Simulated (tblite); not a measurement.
## Geometry relaxation, with input and output: C6H8O2SSi (part 1 of 4)

C6H8O2SSi, SMILES c1csc([SiH]2OCCO2)c1, computed with GFN2-xTB geometry optimisation, gas phase (tblite 0.8.0).

It belongs to a series of runs on one base structure; here: H on Si replaced by 2-thienyl.

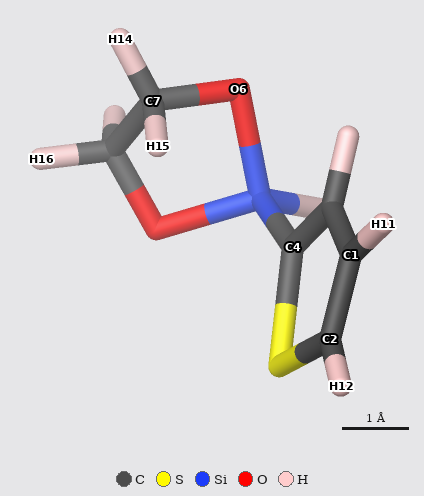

Figure 1. The input geometry (stick view, seen at a tilt; atoms are numbered from 1 in the order of the input).

**Input**
```
{"job": {"kind": "relax", "xc": "GFN2-xTB", "basis": "xTB"}, "charge": 0, "multiplicity": 1}
C      2.943500     0.312300    -0.313700
C      3.231600    -0.455100     0.748200
S      1.787600    -1.491100     1.103300
C      0.837300    -0.686000    -0.372200
Si    -0.865800    -1.033000    -0.953900
O     -1.425800     0.453900    -1.673800
C     -1.828500     1.087400    -0.476100
C     -2.728600     0.059400     0.125500
O     -1.984800    -1.103100     0.359800
C      1.722300     0.199600    -0.877300
H      3.695900     1.036400    -0.706900
H      4.159800    -0.476700     1.313700
H     -0.984500    -2.167800    -1.845800
H     -2.304500     2.061200    -0.643800
H     -0.918000     1.142800     0.165400
H     -3.186200     0.484300     1.059400
H     -3.589000    -0.231000    -0.520700
H      1.428800     0.812700    -1.767600
```

The first line tells a small driver script what to run in tblite; the rest is the geometry in Å.

Run on 1 CPU thread, shared host.

Launched with:
```bash
OMP_NUM_THREADS=1 python <driver script> task.json out
```

**Output**
```
step      E/eV     max force
  0    -817.63938    3.888
  1    -818.19939    1.720
  2    -818.39839    0.984
  3    -818.51419    1.189
  4    -818.58509    0.821
  5    -818.67457    0.636
  6    -818.71273    0.734
  7    -818.76901    0.505
  8    -818.79485    0.435
  9    -818.81218    0.267
 10    -818.82335    0.245
 11    -818.83327    0.255
 12    -818.84206    0.313
 13    -818.85122    0.309
 14    -818.86201    0.285
 15    -818.87479    0.294
 16    -818.88662    0.254
 17    -818.89642    0.225
 18    -818.90570    0.225
 19    -818.91522    0.256
 20    -818.92497    0.238
 21    -818.93408    0.260
 22    -818.94253    0.234
 23    -818.95214    0.314
 24    -818.96274    0.283
 25    -818.97104    0.203
 26    -818.97661    0.204
 27    -818.98087    0.285
 28    -818.98649    0.285
 29    -818.99351    0.211
 30    -819.00196    0.166
 31    -819.00642    0.242
 32    -819.01427    0.303
 33    -819.02096    0.233
 34    -819.02620    0.166
 35    -819.02993    0.162
 36    -819.03414    0.197
 37    -819.03963    0.249
 38    -819.04634    0.222
 39    -819.05277    0.257
 40    -819.05564    0.351
 41    -819.06301    0.202
 42    -819.06727    0.137
 43    -819.07210    0.096
 44    -819.07420    0.111
 45    -819.07589    0.118
 46    -819.07747    0.080
 47    -819.07841    0.063
 48    -819.07921    0.062
 49    -819.08004    0.065
 50    -819.08082    0.059
 51    -819.08149    0.058
 52    -819.08217    0.063
 53    -819.08301    0.067
 54    -819.08394    0.069
 55    -819.08467    0.062
 56    -819.08516    0.051
 57    -819.08562    0.049
 58    -819.08617    0.053
 59    -819.08678    0.060
 60    -819.08740    0.059
 61    -819.08810    0.066
 62    -819.08905    0.071
 63    -819.09041    0.082
 64    -819.09203    0.090
 65    -819.09375    0.100
 66    -819.09544    0.137
 67    -819.09728    0.107
 68    -819.09931    0.101
 69    -819.10152    0.085
 70    -819.10291    0.094
 71    -819.10442    0.093
 72    -819.10607    0.074
 73    -819.10783    0.092
 74    -819.10907    0.072
 75    -819.10959    0.114
 76    -819.11036    0.058
 77    -819.11076    0.037
 78    -819.11112    0.037
 79    -819.11141    0.036
 80    -819.11163    0.042
 81    -819.11181    0.040
 82    -819.11201    0.036
 83    -819.11223    0.033
 84    -819.11243    0.030
 85    -819.11255    0.024
 86    -819.11262    0.023
 87    -819.11269    0.024
 88    -819.11281    0.028
 89    -819.11300    0.043
 90    -819.11327    0.051
 91    -819.11360    0.042
 92    -819.11387    0.039
 93    -819.11405    0.030
 94    -819.11418    0.028
 95    -819.11429    0.024
 96    -819.11441    0.021
 97    -819.11451    0.019
 98    -819.11460    0.020
 99    -819.11466    0.019
100    -819.11472    0.018
101    -819.11479    0.024
102    -819.11489    0.029
103    -819.11502    0.030
104    -819.11520    0.032
105    -819.11548    0.042
106    -819.11591    0.055
107    -819.11657    0.066
108    -819.11746    0.069
109    -819.11849    0.089
110    -819.11958    0.086
111    -819.12071    0.085
112    -819.12174    0.120
113    -819.12224    0.159
114    -819.12386    0.072
115    -819.12485    0.057
116    -819.12583    0.068
117    -819.12614    0.094
118    -819.12656    0.057
119    -819.12703    0.049
120    -819.12753    0.050
121    -819.12820    0.077
122    -819.12901    0.107
123    -819.12964    0.140
124    -819.13116    0.081
125    -819.13223    0.083
126    -819.13328    0.096
127    -819.13369    0.116
128    -819.13482    0.094
129    -819.13581    0.140
130    -819.13702    0.098
131    -819.13927    0.098
132    -819.14076    0.088
133    -819.13032    0.545
134    -819.14270    0.106
135    -819.14364    0.090
136    -819.14534    0.189
137    -819.14625    0.075
138    -819.14732    0.040
139    -819.14782    0.072
140    -819.14832    0.060
141    -819.14873    0.061
142    -819.14907    0.043
143    -819.14942    0.042
144    -819.14966    0.035
145    -819.14982    0.037
146    -819.15005    0.066
147    -819.15027    0.043
148    -819.15040    0.030
149    -819.15051    0.019
150    -819.15057    0.016
151    -819.15063    0.017
152    -819.15068    0.017
153    -819.15075    0.016
154    -819.15079    0.022
155    -819.15084    0.019
156    -819.15089    0.023
157    -819.15096    0.025
158    -819.15105    0.026
159    -819.15113    0.022
160    -819.15120    0.018
161    -819.15124    0.017
162    -819.15128    0.021
163    -819.15132    0.021
164    -819.15137    0.028
165    -819.15143    0.024
166    -819.15150    0.025
167    -819.15156    0.019
168    -819.15163    0.018
169    -819.15175    0.030
170    -819.15191    0.035
171    -819.15208    0.033
172    -819.15225    0.041
173    -819.15243    0.046
174    -819.15246    0.060
175    -819.15279    0.033
176    -819.15297    0.022
177    -819.15324    0.036
178    -819.15333    0.030
179    -819.15346    0.030
180    -819.15360    0.028
181    -819.15368    0.050
182    -819.15382    0.038
183    -819.15400    0.040
184    -819.15420    0.028
185    -819.15426    0.043
186    -819.15435    0.027
187    -819.15445    0.015
188    -819.15455    0.021
189    -819.15465    0.035
190    -819.15472    0.026
191    -819.15478    0.023
192    -819.15489    0.023
193    -819.15497    0.024
194    -819.15503    0.031
195    -819.15510    0.013
196    -819.15514    0.014
197    -819.15519    0.012
198    -819.15522    0.014
199    -819.15524    0.010
```

**Trajectory as extended XYZ (Å, eV, eV/Å), 45 of the 200 frames kept, from step=0 to step=199**
```
18
Properties=species:S:1:pos:R:3:forces:R:3 step=0 energy=-817.63938
C     2.9435    0.3123   -0.3137    3.5120   1.6560   0.2000
C     3.2316   -0.4551    0.7482   -1.3630  -1.2950   0.6550
S     1.7876   -1.4911    1.1033    0.0790   1.6190  -1.8320
C     0.8373   -0.6860   -0.3722    2.2230  -0.9400   2.4840
Si   -0.8658   -1.0330   -0.9539   -1.5620   0.1250  -0.0030
O    -1.4258    0.4539   -1.6738    1.0580  -1.5050   0.7870
C    -1.8285    1.0874   -0.4761    0.2700  -0.0820  -0.4350
C    -2.7286    0.0594    0.1255   -2.0190   0.2390   1.7370
O    -1.9848   -1.1031    0.3598    1.2670   0.5540  -1.7230
C     1.7223    0.1996   -0.8773   -2.6630   0.6680  -2.4920
H     3.6959    1.0364   -0.7069   -0.6270  -0.6180   0.3340
H     4.1598   -0.4767    1.3137   -0.6770  -0.2340  -0.1270
H    -0.9845   -2.1678   -1.8458   -0.2110   0.1870  -0.0360
H    -2.3045    2.0612   -0.6438    0.2300  -0.2670  -0.1680
H    -0.9180    1.1428    0.1654   -0.7480   0.6500  -0.0530
H    -3.1862    0.4843    1.0594    0.4460  -0.6730  -0.2450
H    -3.5890   -0.2310   -0.5207    0.5150   0.5000   0.0360
H     1.4288    0.8127   -1.7676    0.2700  -0.5840   0.8820
18
Properties=species:S:1:pos:R:3:forces:R:3 step=5 energy=-818.67457
C     2.9839    0.3583   -0.3372    0.3780   0.0770   0.0890
C     3.1705   -0.4668    0.7211   -0.1400  -0.0750   0.0060
S     1.7738   -1.4280    1.0192    0.1060  -0.2230   0.2710
C     0.9133   -0.7110   -0.2951    0.2560   0.1020  -0.1180
Si   -0.8094   -1.0601   -0.9238   -0.6210  -0.0280   0.1330
O    -1.3370    0.3604   -1.6019    0.1930   0.2800  -0.0010
C    -1.8443    1.0688   -0.4894    0.2420   0.1750  -0.0800
C    -2.7665    0.0757    0.1656   -0.0790  -0.1850   0.0940
O    -1.9497   -1.0648    0.2823    0.0710  -0.3890   0.2470
C     1.7208    0.2094   -0.9050   -0.3300   0.2480  -0.4460
H     3.7245    1.0444   -0.7003    0.0800   0.0650  -0.0180
H     4.0533   -0.5331    1.3166    0.0310  -0.1860   0.2400
H    -1.0135   -2.1451   -1.8582    0.0010   0.0440  -0.0210
H    -2.2847    2.0339   -0.7120   -0.1680  -0.0360  -0.5690
H    -1.0006    1.2307    0.1839   -0.0290   0.3050   0.2840
H    -3.1676    0.4183    1.1301    0.2620  -0.3120  -0.1430
H    -3.5828   -0.1750   -0.5212   -0.1010   0.1430   0.1310
H     1.4072    0.7902   -1.7514   -0.1530  -0.0050  -0.0990
18
Properties=species:S:1:pos:R:3:forces:R:3 step=9 energy=-818.81218
C     3.0026    0.3738   -0.3485   -0.1480  -0.1150   0.0400
C     3.1565   -0.4665    0.7100    0.1300   0.0180   0.0440
S     1.7756   -1.4366    1.0179   -0.0590   0.1040  -0.2390
C     0.9353   -0.7060   -0.3123   -0.1340  -0.0480  -0.0910
Si   -0.8157   -1.0783   -0.8930    0.1120   0.0810  -0.1050
O    -1.2672    0.3708   -1.5633    0.0590   0.0700   0.1180
C    -1.8332    1.0822   -0.4908   -0.0980  -0.0060   0.0970
C    -2.7545    0.0595    0.1732    0.0700   0.0620  -0.0090
O    -1.9554   -1.0981    0.2985   -0.0710   0.0620  -0.1570
C     1.7246    0.2303   -0.9307    0.0150  -0.1140   0.0970
H     3.7579    1.0609   -0.6982   -0.1070  -0.1090   0.0730
H     4.0009   -0.5898    1.3527    0.1860   0.0570   0.0500
H    -1.0283   -2.1272   -1.8681    0.0080   0.0140   0.0200
H    -2.3038    2.0024   -0.8421   -0.1240  -0.2110  -0.0770
H    -1.0473    1.3292    0.2350   -0.0460   0.1850  -0.0640
H    -3.1208    0.3431    1.1582    0.0640   0.0880   0.0420
H    -3.6005   -0.1334   -0.4976    0.0500  -0.1270   0.1100
H     1.3647    0.7899   -1.7774    0.0930  -0.0130   0.0530
18
Properties=species:S:1:pos:R:3:forces:R:3 step=14 energy=-818.86201
C     2.9942    0.3569   -0.3378    0.0790  -0.0130   0.0450
C     3.1681   -0.4763    0.7207   -0.1030  -0.1250   0.0490
S     1.7710   -1.4464    0.9888    0.0880  -0.1430   0.1340
C     0.9341   -0.7178   -0.3367    0.1370  -0.1750   0.1780
Si   -0.8054   -1.0714   -0.9092   -0.0870   0.0480  -0.0350
O    -1.2181    0.4028   -1.5281   -0.0190   0.0230  -0.1020
C    -1.8467    1.0955   -0.4834   -0.0620   0.0560  -0.1150
C    -2.7429    0.0603    0.1884    0.0430  -0.0840  -0.0080
O    -1.9595   -1.1079    0.2614    0.0450  -0.0290   0.1430
C     1.7273    0.2193   -0.9345    0.1400  -0.0200   0.0740
H     3.7419    1.0424   -0.6811    0.1170   0.1250  -0.0490
H     4.0194   -0.5916    1.3687   -0.1090   0.0490  -0.1200
H    -1.0331   -2.1196   -1.8740    0.0010  -0.0500  -0.0950
H    -2.3698    1.9422   -0.9172   -0.1830   0.1090   0.0780
H    -1.0907    1.4373    0.2379   -0.1260   0.0770  -0.0860
H    -3.0779    0.3416    1.1884    0.0750   0.0050  -0.0420
H    -3.6028   -0.1494   -0.4558   -0.0650   0.0460   0.0790
H     1.3821    0.7883   -1.7729    0.0290   0.1020  -0.1270
18
Properties=species:S:1:pos:R:3:forces:R:3 step=18 energy=-818.90570
C     3.0063    0.3389   -0.3187    0.0140   0.0230  -0.0500
C     3.1615   -0.5069    0.7327    0.1560   0.0960  -0.0580
S     1.7858   -1.5005    0.9925    0.0310   0.0800  -0.1360
C     0.9606   -0.7598   -0.3393   -0.0790   0.0430  -0.1260
Si   -0.7919   -1.0588   -0.9350    0.0320   0.0150   0.0520
O    -1.1778    0.4428   -1.5125   -0.1440  -0.0370  -0.0050
C    -1.8849    1.1200   -0.5070   -0.1140  -0.0310  -0.0360
C    -2.7246    0.0515    0.2047   -0.0140   0.0500  -0.0440
O    -1.9415   -1.1151    0.2429    0.1100   0.1220   0.0550
C     1.7486    0.1963   -0.9277   -0.0520  -0.0420  -0.0170
H     3.7451    1.0419   -0.6643    0.0390  -0.0540   0.1200
H     4.0218   -0.5815    1.3614    0.0710  -0.1250   0.1700
H    -1.0375   -2.1168   -1.9022    0.0290   0.1520   0.0220
H    -2.4924    1.9000   -0.9672   -0.0420  -0.0050   0.0100
H    -1.1790    1.5744    0.2045   -0.0860  -0.0550  -0.1220
H    -3.0126    0.3487    1.2166    0.0820  -0.0760  -0.0500
H    -3.6209   -0.1604   -0.3888   -0.0280   0.0190   0.0720
H     1.4248    0.7916   -1.7691   -0.0060  -0.1730   0.1440
18
Properties=species:S:1:pos:R:3:forces:R:3 step=23 energy=-818.95214
C     3.0342    0.3193   -0.3026    0.0580  -0.0530   0.0700
C     3.1987   -0.5315    0.7408   -0.0780  -0.1570   0.0910
S     1.8219   -1.5451    0.9572   -0.0240  -0.0550   0.0440
C     0.9886   -0.7982   -0.3685    0.1100  -0.0050   0.1440
Si   -0.7726   -1.0249   -0.9524   -0.0190   0.1530  -0.0010
O    -1.1840    0.4797   -1.5069   -0.0840   0.0190  -0.1080
C    -1.9672    1.1450   -0.5541   -0.0600  -0.0440   0.0270
C    -2.7118    0.0526    0.2245    0.0170  -0.0030   0.1010
O    -1.8886   -1.0834    0.2447   -0.1060  -0.0090   0.0620
C     1.7829    0.1625   -0.9232    0.1900   0.0760   0.0320
H     3.7712    1.0339   -0.6089    0.0980   0.1050  -0.0520
H     4.0366   -0.6194    1.4073   -0.0680  -0.0450  -0.0610
H    -1.0335   -2.0557   -1.9366   -0.0020   0.0380  -0.0750
H    -2.6574    1.8380   -1.0405    0.0320  -0.0880  -0.1310
H    -1.3202    1.7205    0.1192    0.0400  -0.0690  -0.0280
H    -2.9084    0.3382    1.2559   -0.0940   0.1030   0.0840
H    -3.6554   -0.1783   -0.2834    0.0690  -0.1270   0.0570
H     1.4562    0.7532   -1.7488   -0.0790   0.1630  -0.2570
18
Properties=species:S:1:pos:R:3:forces:R:3 step=27 energy=-818.98087
C     3.0727    0.3005   -0.2806   -0.0110   0.0340  -0.0530
C     3.2155   -0.5707    0.7548   -0.0180   0.0680  -0.1090
S     1.8382   -1.5852    0.9413   -0.1000   0.0730  -0.0420
C     1.0221   -0.8033   -0.3757   -0.1270   0.1460  -0.0840
Si   -0.7576   -0.9765   -0.9604    0.0180  -0.1080   0.0380
O    -1.2242    0.5020   -1.5300   -0.0430  -0.0340   0.1030
C    -2.0349    1.1508   -0.5851    0.0380   0.1020  -0.0400
C    -2.7086    0.0562    0.2603    0.0120  -0.0080  -0.0090
O    -1.8590   -1.0579    0.2561    0.1080  -0.0210   0.0370
C     1.8281    0.1582   -0.9254   -0.1040   0.0200   0.0020
H     3.8040    1.0370   -0.5712    0.0190  -0.1070   0.0650
H     4.0420   -0.6617    1.4333   -0.0240  -0.0640  -0.0480
H    -1.0269   -1.9910   -1.9695    0.0290   0.0810   0.0330
H    -2.7627    1.7786   -1.1108    0.0620  -0.1050   0.0480
H    -1.4024    1.7899    0.0487   -0.0830  -0.0780  -0.0730
H    -2.8653    0.3617    1.2998   -0.0470   0.0480  -0.1330
H    -3.6640   -0.2253   -0.1991    0.0360  -0.0320   0.1050
H     1.4744    0.7428   -1.7631    0.2350  -0.0150   0.1610
18
Properties=species:S:1:pos:R:3:forces:R:3 step=32 energy=-819.01427
C     3.1034    0.2847   -0.2691   -0.0300  -0.0590   0.0500
C     3.2168   -0.6069    0.7471   -0.0090  -0.0760   0.1000
S     1.8127   -1.5868    0.9156   -0.0600   0.0610   0.0330
C     1.0212   -0.7585   -0.3871    0.0400  -0.0490   0.0450
Si   -0.7499   -0.9483   -0.9538   -0.0480   0.0310  -0.0050
O    -1.2781    0.4920   -1.5507    0.0460   0.0520  -0.0210
C    -2.0958    1.1418   -0.6219   -0.0590  -0.0380   0.0200
C    -2.6989    0.0528    0.2901   -0.0040   0.0140  -0.0100
O    -1.7997   -1.0259    0.3042   -0.0360   0.0950   0.1090
C     1.8603    0.1770   -0.9182    0.0790   0.0690   0.0120
H     3.8554    1.0077   -0.5214    0.0790  -0.0060  -0.0640
H     4.0343   -0.7321    1.4281    0.0340  -0.0680   0.0020
H    -1.0092   -1.9105   -2.0017   -0.0140  -0.1770  -0.0410
H    -2.8592    1.7055   -1.1664    0.0210  -0.0430   0.1000
H    -1.4789    1.8296   -0.0273   -0.1160  -0.0230  -0.0530
H    -2.8509    0.4193    1.3086    0.0990  -0.0420   0.0000
H    -3.6615   -0.3016   -0.0933    0.0410   0.0210  -0.1000
H     1.5693    0.7664   -1.7593   -0.0630   0.2370  -0.1780
```

Timing: the GFN2-xTB geometry optimisation behind this (18 atoms in its input) took 1.9 s (wall time) on one thread of Arm Neoverse V1, with a peak memory of 0.18 GiB. The machine was shared, so the time is rough.
